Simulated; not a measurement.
# Spin waves in one Mn layer on Au(001)

One layer of Mn on Au(001), with two substrate layers in the cell. Magnons computed with PBE, from exchange couplings between the atomic moments.

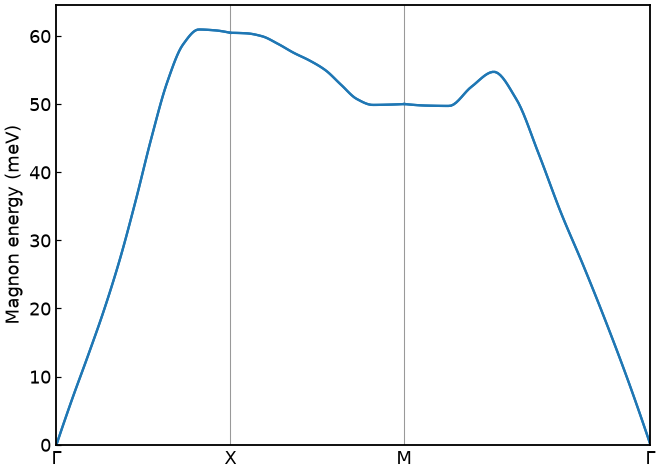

The order computed is antiferromagnetic, with moments of 3.98 μB on Mn. It is the lowest of the few orders that were tried for this material, which needn't be the order found in nature. Two branches, one for each magnetic atom of the cell and coinciding, reach up to 61.0 meV, between X and Γ, about 18 % of the way from X. From Γ towards X the energy starts out roughly in proportion to the wavevector, as it should in an antiferromagnet. Spin–orbit coupling, which would open a small gap at Γ, and the damping by electron–hole excitations are left out. In a metal that damping can wash out the upper part of the spectrum.

This is a model film: the layers stand at the distances of touching spheres on the lattice of the substrate and weren't relaxed.

Run time: 5.8 min on 4 threads of Intel Xeon Platinum 8488C (Sapphire Rapids), shared host (SCF, exchange couplings and bands, from a saved state, PBE, spin-polarised, MnAu2, 6 atoms, k-mesh 7×14×1, cutoff 420 eV). The earlier runs whose files it reads are not counted.
